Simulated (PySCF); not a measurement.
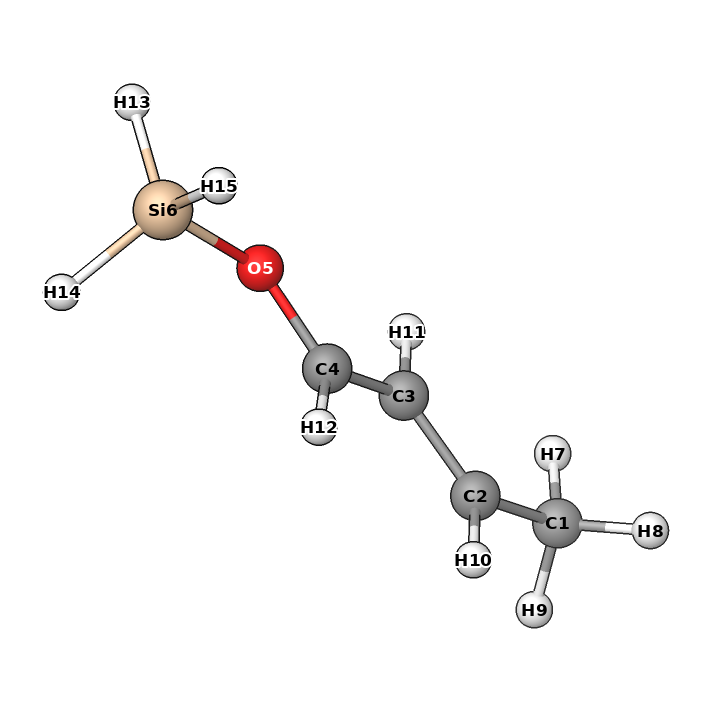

The species is neutral and a spin doublet. The computed structure is the end point of a GFN2-xTB optimisation. No frequency run is at hand to confirm it as a minimum. Computed with UKS B3LYP, pcH-1 on C H O Si, non-relativistic (PySCF 2.14.0). Fermi-contact and spin-dipolar terms alone, no spin-orbit part.

Which nucleus has the largest dipolar (anisotropic) hyperfine coupling?

Answer. 13C at C4: principal values −52.0, −51.7, 103.7 MHz.

List the isotropic and dipolar parts for the nuclei with the largest dipolar parts, one of each equivalent set.

```tsv
atom	isotope	a_iso (MHz)	dipolar part (MHz)
C4	13C	56.2	−52.0, −51.7, 103.7
C2	13C	53.7	−49.7, −48.3, 98.0
O5	17O	−7.5	−34.9, 16.9, 17.9
C3	13C	−47.7	−27.3, 10.9, 16.3
H12	1H	−41.3	−21.6, −1.8, 23.3
H10	1H	−37.2	−20.1, −2.0, 22.1
H11	1H	11.3	−5.1, −1.4, 6.5
H8	1H	69.7	−3.3, −2.4, 5.7
```

The geometry is semi-empirical. Around Si such bond lengths and angles can be off by a tenth of an ångström or more and by several degrees, and values that hang on the shape move with them.

The PySCF run behind this (15 atoms in its input) needed 57 s of wall time on one thread of Arm Neoverse V1, with a peak memory of 0.92 GiB. The host was shared, so the time is rough.
